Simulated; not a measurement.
Pd³⁺: atomic calculation

- system: the palladium ion Pd³⁺ in the configuration [Ar] 3d10 4s2 4p5.75 4d7 5s0.25 (4p1/2: 2, 4p3/2: 3.75, 4d3/2: 4, 4d5/2: 3).
- method: Dirac Kohn-Sham, PBE, spin-unpolarised, spherical densities, point nucleus (the in-house radial solver)

**Input file**
```
Z 46
configuration [Ar] 3d10 4s2 4p5.75 4d7 5s0.25
relativity Dirac
functional pbe,pbe
spin unpolarised
j_filling energy
nucleus point
c 137.035999084
```

Energies in input and log are in hartree, lengths in bohr.

Hardware: 1 thread of Arm Neoverse N1, 77 GiB of memory available, shared host.

The run was one of a batch that the task file lists, launched with:
```bash
python <driver script> task.json out
```

**Output**
```
1s1/2   1   2.0000        -889.20818486
2s1/2   1   2.0000        -131.17336084
2p1/2   1   2.0000        -121.78461683
2p3/2   1   4.0000        -115.92671129
3s1/2   1   2.0000         -24.96444921
3p1/2   1   2.0000         -21.25988480
3p3/2   1   4.0000         -20.23843388
3d3/2   1   4.0000         -13.68221669
3d5/2   1   6.0000         -13.47850025
4s1/2   1   2.0000          -4.68979658
4p1/2   1   2.0000          -3.53134973
4p3/2   1   3.7500          -3.36160033
4d3/2   1   4.0000          -1.58866697
4d5/2   1   3.0000          -1.56708287
5s1/2   1   0.2500          -1.14346875
Etot -5044.053599692895
Ekin 5268.958781974949
Encl -12160.286066141907
Eh 1990.0412434682344
Exc -142.76755899417066
err 2.226864386302616e-09
it 14
```

**Orbitals**

| orbital | occupation | energy (eV) | ⟨r⟩ (bohr) | outer maximum (bohr) |
| --- | --- | --- | --- | --- |
| 1s | 2 | −24196.6 | 0.03185 | 0.0207 |
| 2s | 2 | −3569.4 | 0.1380 | 0.117 |
| 2p1/2 | 2 | −3313.9 | 0.1171 | 0.0905 |
| 2p3/2 | 4 | −3154.5 | 0.1221 | 0.0947 |
| 3s | 2 | −679.317 | 0.3790 | 0.342 |
| 3p1/2 | 2 | −578.511 | 0.3711 | 0.328 |
| 3p3/2 | 4 | −550.716 | 0.3819 | 0.338 |
| 3d3/2 | 4 | −372.312 | 0.3555 | 0.281 |
| 3d5/2 | 6 | −366.769 | 0.3589 | 0.283 |
| 4s | 2 | −127.616 | 0.9363 | 0.849 |
| 4p1/2 | 2 | −96.093 | 1.002 | 0.888 |
| 4p3/2 | 3.75 | −91.474 | 1.030 | 0.912 |
| 4d3/2 | 4 | −43.230 | 1.286 | 1.05 |
| 4d5/2 | 3 | −42.642 | 1.299 | 1.06 |
| 5s | 0.25 | −31.115 | 2.379 | 2.14 |

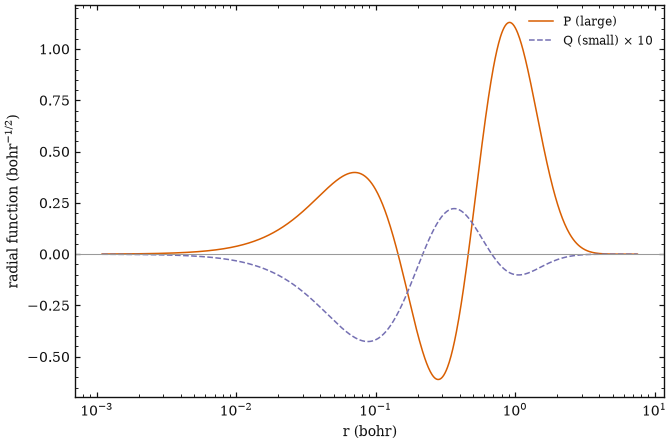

**Figure 1.** The large and small radial components of the 4p3/2 spinor. The spinor has κ = −2: the large component has l = 1 and 2 radial nodes (r = 0.145 and 0.461 bohr), the small one has l = 2. The small component carries 0.035 % of the norm; ⟨r⟩ = 1.03 bohr and the eigenvalue is −91.5 eV.

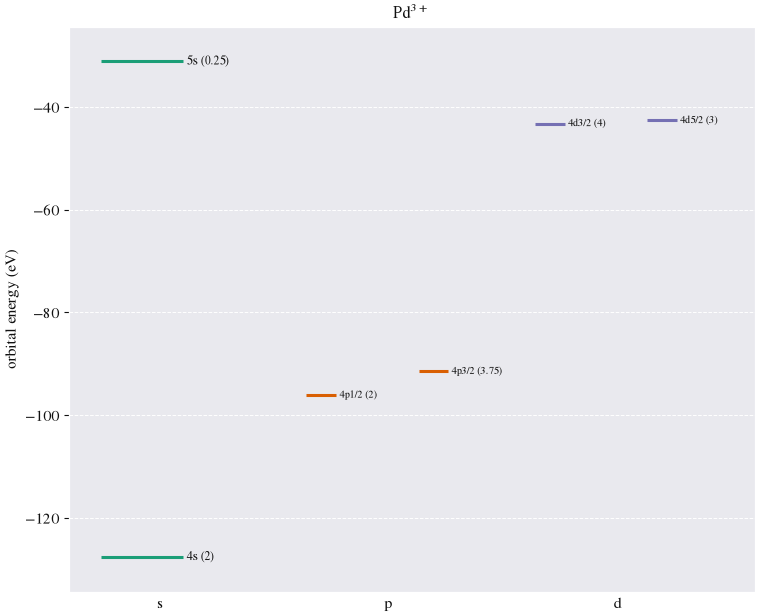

**Figure 2.** The outer levels are drawn (occupations in brackets, the lower j at the left of each column). The highest occupied level is 5s at −31.1 eV. The highest 5 occupied levels, from the top down, are 5s (−31.1 eV), 4d5/2 (−42.6 eV), 4d3/2 (−43.2 eV), 4p3/2 (−91.5 eV), 4p1/2 (−96.1 eV). Spin-orbit splittings: 4d 0.587 eV, 4p 4.62 eV.

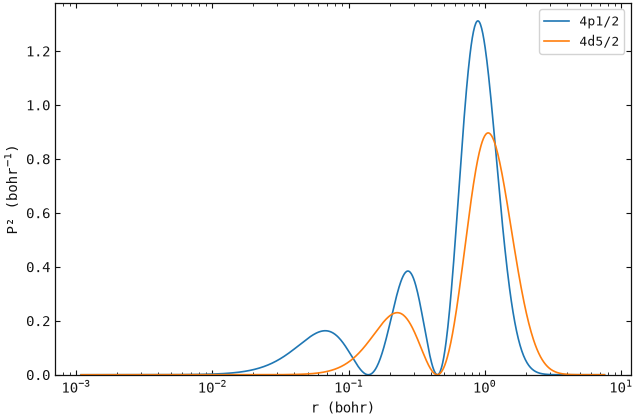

**Figure 3.** The radial probability densities P² (large components) of 4p1/2 and 4d5/2. 4p1/2: outer maximum at 0.888 bohr, ⟨r⟩ = 1.00 bohr, 2 nodes, eigenvalue −96.1 eV; 4d5/2: outer maximum at 1.06 bohr, ⟨r⟩ = 1.30 bohr, 1 node, eigenvalue −42.6 eV.

**Results in brief**

| quantity | value |
| --- | --- |
| outcome | converged |
| total energy | −5044.0536 hartree |
| kinetic energy | 5268.9588 hartree |
| electron–nucleus energy | −12160.2861 hartree |
| Hartree energy | 1990.0412 hartree |
| exchange–correlation energy | −142.767559 hartree |
| radius at density 0.001 e/bohr³ | 3.26 bohr |
| SCF iterations | 14 |

Cost: the run behind this took 0.17 s on one thread of Arm Neoverse N1. The machine was shared with other jobs, which can slow a run.
